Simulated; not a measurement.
# Offsets and T(E) for CaO/NaH, part 3 of 5

Is the second crystal in CaO/NaH a barrier for electrons, for holes, or both? The lead is CaO rock salt(001) and the layer set into it NaH rock salt(001), on a common net of side 3.422 Å (+0.2 % and +0.0 % against typed lattice constants near PBE's). Layer spacings come from each crystal relaxed along the normal on that net, and the joins take the mean spacing. The first steps treat the bulk crystals alone. r2SCAN has lattice constants of its own, so the true strain differs.

r2SCAN DFT, plane waves, PAW files (the session's first sound run).

So far, slowest decay in the lead, at its filling level (Å⁻¹): step 6 (T(E) of the stack, stack CaO 8 / NaH 2, barrier thickness …) 0.325.

### 7. T(E) of the stack, stack CaO 8 / NaH 3, barrier thickness 7.16 Å

Level of this step: r2SCAN DFT, plane waves, PAW files; ballistic transmission by layer matching, the first crystal as both leads.

System of this step: CaO (8) / NaH (3). The cell holds 22 atoms: 8 O, 8 Ca, 3 H and 3 Na. Its edges and angles: a = 3.422 Å, b = 3.422 Å, c = 26.357 Å, α = 86.3°, β = 86.3°, γ = 90.0°. Regions: 0: CaO, 16 atoms (8 O and 8 Ca); 1: NaH, 6 atoms (3 H and 3 Na). The structure's axis is c.

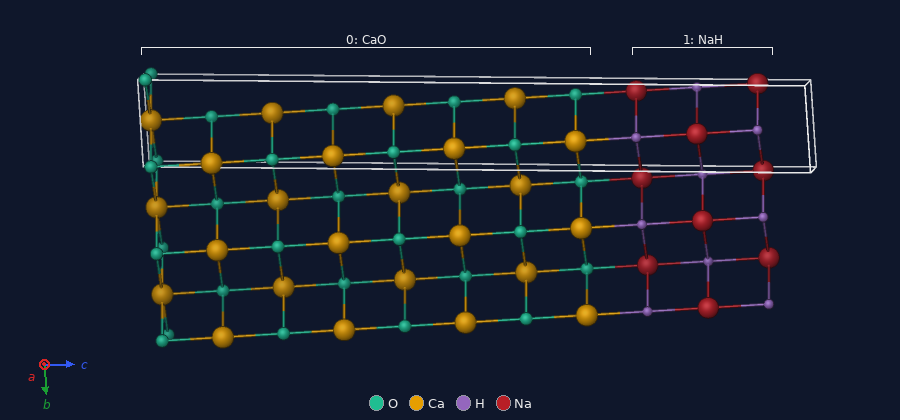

The cell of this step (oxygen teal, calcium orange, hydrogen purple, sodium red). 1×3×1 cells are drawn. Some periodic images of atoms are drawn too.

A thicker layer on the same net, with the same lead.

The input, input.yaml:

```yaml
crystal:
  lattice:
    - [3.422, 0.0, 0.0]
    - [0.0, 3.422, 0.0]
    - [1.711, 1.711, 26.2452822887]
  atoms:
    - { symbol: O, position: [0.0, 0.0, 0.0] }
    - { symbol: Ca, position: [0.5, 0.5, 0.0] }
    - { symbol: O, position: [0.4545464134, 0.4545464134, 0.0909071731] }
    - { symbol: Ca, position: [-0.0454535866, -0.0454535866, 0.0909071731] }
    - { symbol: O, position: [-0.0909071731, -0.0909071731, 0.1818143463] }
    - { symbol: Ca, position: [0.4090928269, 0.4090928269, 0.1818143463] }
    - { symbol: O, position: [0.3636392403, 0.3636392403, 0.2727215194] }
    - { symbol: Ca, position: [-0.1363607597, -0.1363607597, 0.2727215194] }
    - { symbol: O, position: [-0.1818143463, -0.1818143463, 0.3636286926] }
    - { symbol: Ca, position: [0.3181856537, 0.3181856537, 0.3636286926] }
    - { symbol: O, position: [0.2727320671, 0.2727320671, 0.4545358657] }
    - { symbol: Ca, position: [-0.2272679329, -0.2272679329, 0.4545358657] }
    - { symbol: O, position: [-0.2727215194, -0.2727215194, 0.5454430389] }
    - { symbol: Ca, position: [0.2272784806, 0.2272784806, 0.5454430389] }
    - { symbol: O, position: [0.181824894, 0.181824894, 0.636350212] }
    - { symbol: Ca, position: [-0.318175106, -0.318175106, 0.636350212] }
    - { symbol: H, position: [-0.3636304505, -0.3636304505, 0.7272609011] }
    - { symbol: Na, position: [0.1363695495, 0.1363695495, 0.7272609011] }
    - { symbol: H, position: [0.090912447, 0.090912447, 0.818175106] }
    - { symbol: Na, position: [-0.409087553, -0.409087553, 0.818175106] }
    - { symbol: H, position: [-0.4545446555, -0.4545446555, 0.909089311] }
    - { symbol: Na, position: [0.0454553445, 0.0454553445, 0.909089311] }
kpoints:
  mp_grid: { grid: [8, 8, 1] }
scf:
  occupations: { method: fixed }
  max_iter: 120
hamiltonian:
  xc: r2scan
output:
  eigenvalues: true
  transmission:
    leads: [[6, 8]]
    kpoints: [[0.0, 0.0]]
    e_range: [-1.5, 6.1]
    de: 0.1
  write_potential: true
  write_density: true
  volumetric_format: npy
  elf: true
```

The run is started by

```bash
$ dft run input.yaml --threads 4 --pin off --max-ram 10240MiB --backend cpu --events-out ev --progress --plain --runs-dir out
```

Numbers of over 12 decimals in the logs are rounded to 6 here.

The program printed:

```text
Warning: crystal.symmetry: narrowed to the stabiliser of the k-point mesh — unitary ops 16 → 4; excluded 12 operations that carry a point of the 8×8×1 mesh (shift [0, 0, 0]) off the mesh (the run samples exactly the mesh kpoints.mp_grid names, as under crystal.symmetry.detect: false, and its converged state has the mesh's symmetry, not the crystal's; ε∞, the Born charges and the force constants of a linear response (`dielectric:` by the response, `phonons.method: dfpt`) are averaged over those of the crystal's operations that the state keeps within a tolerance, where `mesh_tensors`, `unaveraged_element` or `gamma_mean_max_change_ev_ang2` stands beside them; [rest of the remark cut]
[...]
Crystal: 22 atoms, lattice volume = 307.334 Å³
Basis set: ecut = 500 eV, 7827 PW (Γ), exchange–correlation on 100×100×800 points (64 copies of the dense FFT grid, shifted against one another)
Bands: 101, of which v1, the nominal top of the filled ones, is band 79 counted from 1 (78 counted from 0)
Symmetry: 4 space group operations
k-points: 21 of 64
[...]
SCF iter   1: F=—  HF=-23667.298848 eV  |F-HF|=—  |Δ(HF+E_count)|=         —  Δρ=9.91e-3  dr2=4.17e-1  dr2_τ=4.71e-1  ethr=1.77e-3  ⟨swp⟩=5.4  Hψ=7354  notcnv=0  defer=399
[...]
SCF iter   8: F=-23667.846512 eV  HF=-23667.846512 eV  |F-HF|=3.53e-9  |Δ(HF+E_count)|=   4.54e-7  Δρ=3.81e-6  dr2=3.80e-8  dr2_τ=3.87e-9  ethr=6.33e-11  ⟨swp⟩=17.5  Hψ=12590  notcnv=0
SCF 1 converged in 8 iterations: F = -23667.846512 eV  dr2 = 3.80e-8
[...]
transmission: 12 of 42 steps passed
transmission: 20 of 42 steps passed
[...]
transmission: 42 of 42 steps passed
SCF converged after 8 iterations
Free energy (F): -23667.846512 eV
[...]
Internal energy: -23667.846512 eV  (E = F + TS)
E sigma→0 (E₀):  -23667.846512 eV
Fermi energy:    5.489987 eV
[...]
--- Band table (eV; the first three rows and the last of 21) ---
  k-point 0: bands = [... 75 lower, 5.4736, 5.4736, 5.4900, 5.4900, 9.7097, 9.8909, 10.1742, 10.5457, ... 18 higher]
  k-point 1: bands = [... 75 lower, 5.3181, 5.3182, 5.3300, 5.3726, 10.1334, 10.3018, 10.5644, 10.9067, ... 18 higher]
  k-point 2: bands = [... 75 lower, 4.9746, 4.9790, 5.1556, 5.2197, 11.1789, 11.2702, 11.3094, 11.4369, ... 18 higher]
  k-point 20: bands = [... 75 lower, 5.0857, 5.1343, 5.1922, 5.2252, 9.7909, 9.8042, 10.0569, 10.1177, ... 18 higher]
--- Transmission ---
  basis      : 121 plane waves across, 42 finite elements along
  points     : 1, as listed
[...]
channels       : 0.000000e0 a spin
[...]
slowest decay  : 0.3247 /Å at (0.0000, 0.0000)
  junction   : crystal 0 to crystal 0, 8.59 to 32.45 Å
    transmission   : 0.000000e0 a spin
[...]
```

Run time: 34 s. Hardware: 4 threads of Arm Neoverse V1, shared host; peak memory 1.9 GiB.

Numbers from this step:

```yaml
free_energy: -23667.8465 eV
fermi_energy: 5.490 eV
gap_on_the_k_mesh: 4.220 eV
```

One spin. Table of transmission, mean over the listed wavevectors by energy, zero at the highest filled level on the SCF mesh:

```tsv
energy (eV)	transmission, mean over the listed wavevectors
-1.500	0.985
-1.000	0.210
-0.500	0.338
-0.100	0.630
0.000	0.549
0.500	0
1.000	0
1.500	0
2.000	0
2.500	0
3.000	0
3.500	0
4.000	0
4.500	3.7e-8
5.000	1.5e-7
5.500	0.782
6.000	0.953
```

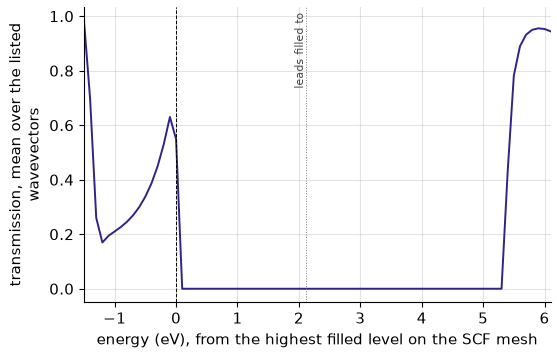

Transmission, mean over the listed wavevectors, plotted against energy.

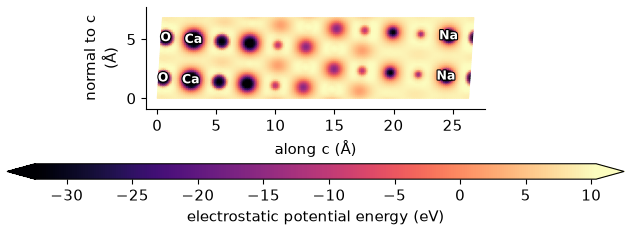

Electrostatic potential energy in the ca plane at fractional y = 0.000, with atoms of O and Ca and Na within 0.2 Å of it. With pseudopotentials it is smooth inside the atoms' cores, unlike the true potential. The map starts off the cell's origin, so that atoms lie inside it.

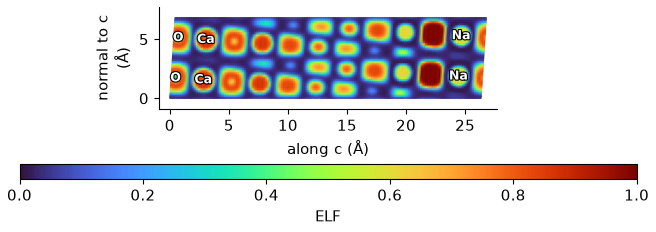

ELF in the ca plane at fractional y = 0.000, with atoms of O and Ca and Na within 0.2 Å of it. It is the smooth field of the valence electrons, not physical close to the nuclei. The map starts off the cell's origin, so that atoms lie inside it.

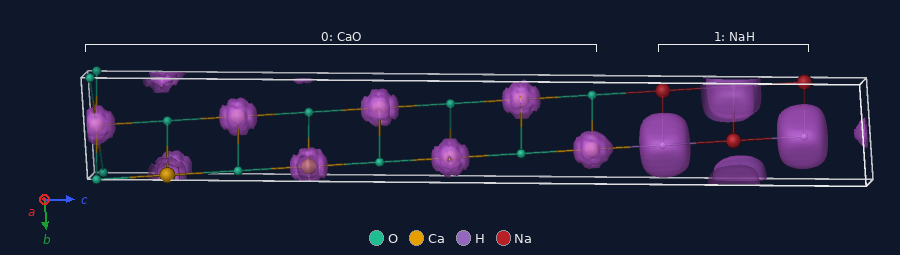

Surface of ELF = 0.85.

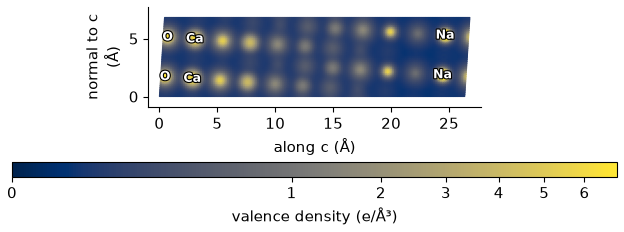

Valence density in the ca plane at fractional y = 0.000, with atoms of O and Ca and Na within 0.2 Å of it. It is the smooth field of the valence electrons, not physical close to the nuclei. The map starts off the cell's origin, so that atoms lie inside it. The colour scale is stretched toward low values.

At the listed wavevectors the lead's channels close after +0.00 eV and open again at +4.20 eV (grid energies). At +4.40 eV, 0.2 eV over the upper of these grid energies, the mean transmission is 2.3e-8, and at -0.20 eV it is 0.53. In the worse lead the potential repeats within 1.5 meV, which the program lets pass.

### 8. Transmission through the layer, stack CaO 8 / NaH 5, barrier thickness 11.93 Å

System of this step: CaO (8) / NaH (5). The cell holds 26 atoms: 8 O, 8 Ca, 5 H and 5 Na. Its edges and angles: a = 3.422 Å, b = 3.422 Å, c = 31.112 Å, α = 86.8°, β = 86.8°, γ = 90.0°. Regions: 0: CaO, 16 atoms (8 O and 8 Ca); 1: NaH, 10 atoms (5 H and 5 Na). The structure's axis is c.

A thicker layer on the same net, with the same lead.

The input, input.yaml:

```yaml
crystal:
  lattice:
    - [3.422, 0.0, 0.0]
    - [0.0, 3.422, 0.0]
    - [1.711, 1.711, 31.0174202345]
  atoms:
    - { symbol: O, position: [0.0, 0.0, 0.0] }
    - { symbol: Ca, position: [0.5, 0.5, 0.0] }
    - { symbol: O, position: [0.4615396058, 0.4615396058, 0.0769207885] }
    - { symbol: Ca, position: [-0.0384603942, -0.0384603942, 0.0769207885] }
    - { symbol: O, position: [-0.0769207885, -0.0769207885, 0.153841577] }
    - { symbol: Ca, position: [0.4230792115, 0.4230792115, 0.153841577] }
    - { symbol: O, position: [0.3846188173, 0.3846188173, 0.2307623655] }
    - { symbol: Ca, position: [-0.1153811827, -0.1153811827, 0.2307623655] }
    - { symbol: O, position: [-0.153841577, -0.153841577, 0.3076831539] }
    - { symbol: Ca, position: [0.346158423, 0.346158423, 0.3076831539] }
    - { symbol: O, position: [0.3076980288, 0.3076980288, 0.3846039424] }
    - { symbol: Ca, position: [-0.1923019712, -0.1923019712, 0.3846039424] }
    - { symbol: O, position: [-0.2307623655, -0.2307623655, 0.4615247309] }
    - { symbol: Ca, position: [0.2692376345, 0.2692376345, 0.4615247309] }
    - { symbol: O, position: [0.2307772403, 0.2307772403, 0.5384455194] }
    - { symbol: Ca, position: [-0.2692227597, -0.2692227597, 0.5384455194] }
    - { symbol: H, position: [-0.3076846414, -0.3076846414, 0.6153692829] }
    - { symbol: Na, position: [0.1923153586, 0.1923153586, 0.6153692829] }
    - { symbol: H, position: [0.1538519894, 0.1538519894, 0.6922960213] }
    - { symbol: Na, position: [-0.3461480106, -0.3461480106, 0.6922960213] }
    - { symbol: H, position: [-0.3846113799, -0.3846113799, 0.7692227597] }
    - { symbol: Na, position: [0.1153886201, 0.1153886201, 0.7692227597] }
    - { symbol: H, position: [0.0769252509, 0.0769252509, 0.8461494981] }
    - { symbol: Na, position: [-0.4230747491, -0.4230747491, 0.8461494981] }
    - { symbol: H, position: [-0.4615381183, -0.4615381183, 0.9230762365] }
    - { symbol: Na, position: [0.0384618817, 0.0384618817, 0.9230762365] }
kpoints:
  mp_grid: { grid: [8, 8, 1] }
scf:
  occupations: { method: fixed }
  max_iter: 120
hamiltonian:
  xc: r2scan
output:
  eigenvalues: true
  transmission:
    leads: [[6, 8]]
    kpoints: [[0.0, 0.0]]
    e_range: [-1.5, 6.1]
    de: 0.1
  write_potential: true
  write_density: true
  volumetric_format: npy
```

The program printed:

```text
[...]
Crystal: 26 atoms, lattice volume = 363.217 Å³
Basis set: ecut = 500 eV, 9229 PW (Γ), exchange–correlation on 100×100×960 points (64 copies of the dense FFT grid, shifted against one another)
Bands: 115, of which v1, the nominal top of the filled ones, is band 89 counted from 1 (88 counted from 0)
Symmetry: 4 space group operations
k-points: 21 of 64
[...]
k-point 20: bands = [... 85 lower, 4.4327, 4.4419, 4.5007, 4.5202, 9.0677, 9.0694, 9.3483, 9.3615, ... 22 higher]
--- Transmission ---
  basis      : 121 plane waves across, 48 finite elements along
  points     : 1, as listed
[...]
channels       : 0.000000e0 a spin
[...]
slowest decay  : 0.3247 /Å at (0.0000, 0.0000)
  junction   : crystal 0 to crystal 0, 8.59 to 37.23 Å
    transmission   : 0.000000e0 a spin
[...]
[key lines of the parts left out:]
SCF converged after 8 iterations
Free energy (F): -26678.117539 eV
Fermi energy:    4.761022 eV
```

The job ended after 44 s (4 threads; peak memory 2.3 GiB).

One spin. Transmission, mean over the listed wavevectors against energy, zero at the highest filled level on the SCF mesh:

```tsv
energy (eV)	transmission, mean over the listed wavevectors
-1.500	0.0778
-1.000	0.743
-0.900	0.991
-0.500	0.222
0.000	0.0898
0.500	0
1.000	0
1.500	0
2.000	0
2.500	0
3.000	0
3.500	0
4.000	0
4.500	2.4e-13
5.000	1.6e-12
5.500	0.909
6.000	0.993
```

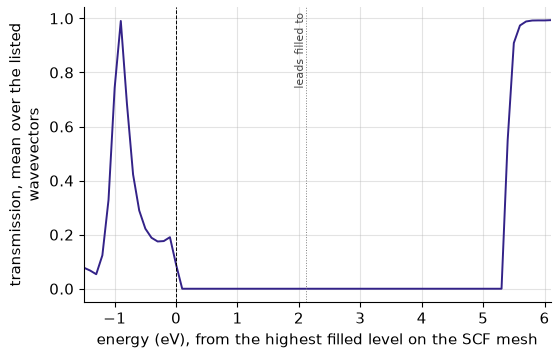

Transmission, mean over the listed wavevectors, plotted against energy.

At the listed wavevectors the lead's channels close after +0.00 eV and open again at +4.20 eV (grid energies). At +4.40 eV, 0.2 eV over the upper of these grid energies, the mean transmission is 1.4e-13, and at -0.20 eV it is 0.18. In the worse lead the potential repeats within 1.5 meV, which the program lets pass.

### 9. T(E) of the stack, stack CaO 8 / NaH 7, barrier thickness 16.7 Å

System of this step: CaO (8) / NaH (7). The cell holds 30 atoms: 8 O, 8 Ca, 7 H and 7 Na. Cell: a = 3.422 Å, b = 3.422 Å, c = 35.871 Å, α = 87.3°, β = 87.3°, γ = 90.0°. Regions: 0: CaO, 16 atoms (8 O and 8 Ca); 1: NaH, 14 atoms (7 H and 7 Na). The structure's axis is c.

A thicker layer on the same net, with the same lead.

The input, input.yaml:

```yaml
crystal:
  lattice:
    - [3.422, 0.0, 0.0]
    - [0.0, 3.422, 0.0]
    - [1.711, 1.711, 35.7895581803]
  atoms:
    - { symbol: O, position: [0.0, 0.0, 0.0] }
    - { symbol: Ca, position: [0.5, 0.5, 0.0] }
    - { symbol: O, position: [0.4666678699, 0.4666678699, 0.0666642603] }
    - { symbol: Ca, position: [-0.0333321301, -0.0333321301, 0.0666642603] }
    - { symbol: O, position: [-0.0666642603, -0.0666642603, 0.1333285205] }
    - { symbol: Ca, position: [0.4333357397, 0.4333357397, 0.1333285205] }
    - { symbol: O, position: [0.4000036096, 0.4000036096, 0.1999927808] }
    - { symbol: Ca, position: [-0.0999963904, -0.0999963904, 0.1999927808] }
    - { symbol: O, position: [-0.1333285205, -0.1333285205, 0.2666570411] }
    - { symbol: Ca, position: [0.3666714795, 0.3666714795, 0.2666570411] }
    - { symbol: O, position: [0.3333393493, 0.3333393493, 0.3333213013] }
    - { symbol: Ca, position: [-0.1666606507, -0.1666606507, 0.3333213013] }
    - { symbol: O, position: [-0.1999927808, -0.1999927808, 0.3999855616] }
    - { symbol: Ca, position: [0.3000072192, 0.3000072192, 0.3999855616] }
    - { symbol: O, position: [0.2666750891, 0.2666750891, 0.4666498218] }
    - { symbol: Ca, position: [-0.2333249109, -0.2333249109, 0.4666498218] }
    - { symbol: H, position: [-0.2666583302, -0.2666583302, 0.5333166604] }
    - { symbol: Na, position: [0.2333416698, 0.2333416698, 0.5333166604] }
    - { symbol: H, position: [0.2000069614, 0.2000069614, 0.5999860772] }
    - { symbol: Na, position: [-0.2999930386, -0.2999930386, 0.5999860772] }
    - { symbol: H, position: [-0.333327747, -0.333327747, 0.6666554941] }
    - { symbol: Na, position: [0.166672253, 0.166672253, 0.6666554941] }
    - { symbol: H, position: [0.1333375445, 0.1333375445, 0.7333249109] }
    - { symbol: Na, position: [-0.3666624555, -0.3666624555, 0.7333249109] }
    - { symbol: H, position: [-0.3999971639, -0.3999971639, 0.7999943278] }
    - { symbol: Na, position: [0.1000028361, 0.1000028361, 0.7999943278] }
    - { symbol: H, position: [0.0666681277, 0.0666681277, 0.8666637446] }
    - { symbol: Na, position: [-0.4333318723, -0.4333318723, 0.8666637446] }
    - { symbol: H, position: [-0.4666665807, -0.4666665807, 0.9333331614] }
    - { symbol: Na, position: [0.0333334193, 0.0333334193, 0.9333331614] }
kpoints:
  mp_grid: { grid: [8, 8, 1] }
scf:
  occupations: { method: fixed }
  max_iter: 120
hamiltonian:
  xc: r2scan
output:
  eigenvalues: true
  dos: { projected: true, e_range: [-5, 7], de: 0.05 }
  transmission:
    leads: [[6, 8]]
    kpoints: [[0.0, 0.0]]
    e_range: [-1.5, 6.1]
    de: 0.1
  write_potential: true
  write_density: true
  volumetric_format: npy
checkpoint:
  write: b7.run
  compress: false
  write_wavefunctions: false
```

The program printed:

```text
[...]
Crystal: 30 atoms, lattice volume = 419.099 Å³
Basis set: ecut = 500 eV, 10631 PW (Γ), exchange–correlation on 100×100×1080 points (64 copies of the dense FFT grid, shifted against one another)
Bands: 129, of which v1, the nominal top of the filled ones, is band 99 counted from 1 (98 counted from 0)
Symmetry: 4 space group operations
k-points: 21 of 64
[...]
k-point 20: bands = [... 95 lower, 3.9266, 3.9444, 3.9856, 3.9961, 8.5339, 8.5341, 8.8186, 8.8215, ... 26 higher]
--- Transmission ---
  basis      : 121 plane waves across, 58 finite elements along
  points     : 1, as listed
[...]
channels       : 0.000000e0 a spin
[...]
slowest decay  : 0.3247 /Å at (0.0000, 0.0000)
  junction   : crystal 0 to crystal 0, 8.59 to 42.00 Å
    transmission   : 0.000000e0 a spin
[...]
[key lines of the parts left out:]
SCF converged after 8 iterations
Free energy (F): -29688.388563 eV
Fermi energy:    4.226433 eV
```

It took 59 s on 4 threads; peak memory 2.7 GiB.

One spin. The transmission, mean over the listed wavevectors by energy, zero at the highest filled level on the SCF mesh:

```tsv
energy (eV)	transmission, mean over the listed wavevectors
-1.500	0.0811
-1.300	0.825
-1.000	0.190
-0.600	0.837
-0.500	0.322
0.000	0.0149
0.500	0
1.000	0
1.500	0
2.000	0
2.500	0
3.000	0
3.500	0
4.000	0
4.500	0
5.000	0
5.400	0.995
5.500	0.972
6.000	0.957
```

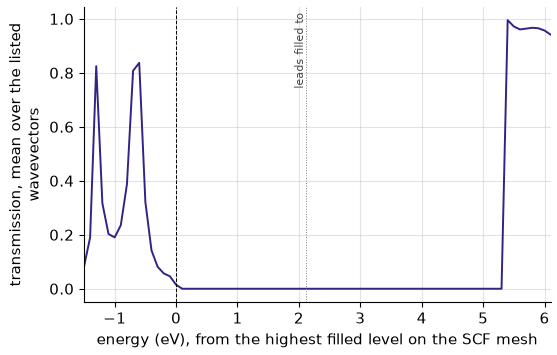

Transmission, mean over the listed wavevectors against energy.

At the listed wavevectors the lead's channels close after +0.00 eV and open again at +4.20 eV (grid energies). At +4.40 eV, 0.2 eV over the upper of these grid energies, the mean transmission is 8.1e-19, and at -0.20 eV it is 0.057. In the worse lead the potential repeats within 1.5 meV, which the program lets pass.

### 10. Comparing the runs

Times are for 4 threads of Arm Neoverse V1, shared host. The series side by side:

```tsv
no.	barrier thickness (Å)	potential step in the lower lead (meV)	time	memory (GiB)
1	4.77	1.5	22 s	1.5
2	7.16	1.5	34 s	1.9
3	11.93	1.5	44 s	2.3
4	16.7	1.5	59 s	2.7
```

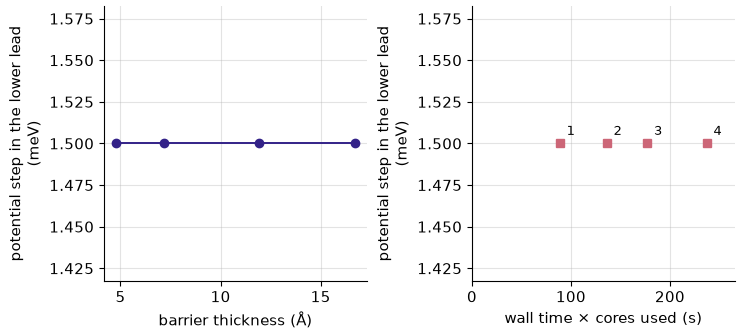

The series as plots; the last panel sets the first result against cost, with the runs numbered as in the table.

The runs together. Transmission, mean over the listed wavevectors against energy, zero at the highest filled level on the SCF mesh:

```tsv
energy (eV)	4.77	7.16	11.93	16.7
-1.00	0.207	0.210	0.743	0.190
-0.60	0.483	0.300	0.289	0.837
0.00	0.965	0.549	0.0898	0.0149
1.00	0	0	0	0
2.00	0	0	0	0
3.00	0	0	0	0
4.00	0	0	0	0
5.00	4.5e-5	1.5e-7	1.6e-12	0
5.40	0.559	0.430	0.550	0.995
6.00	0.989	0.953	0.993	0.957
```

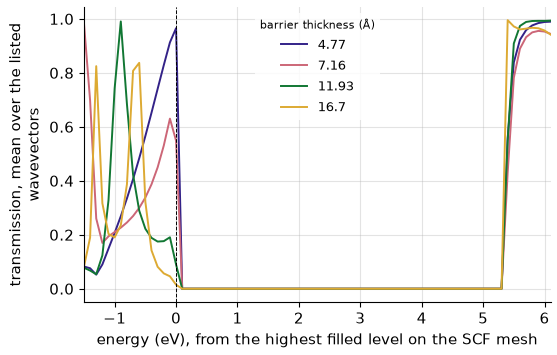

Transmission, mean over the listed wavevectors against energy.

(Part 3 of 5 ends here.)

[Logs are printed without paths, hosts, clocks, repeated set-up lines and the standing remarks that a program may print on its own settings, such as how far it seeks lower states.]

[Hosts, paths, dates, database ids (printed as entryN), source tags and the programs' standing remarks are cut or masked in the printed files.]
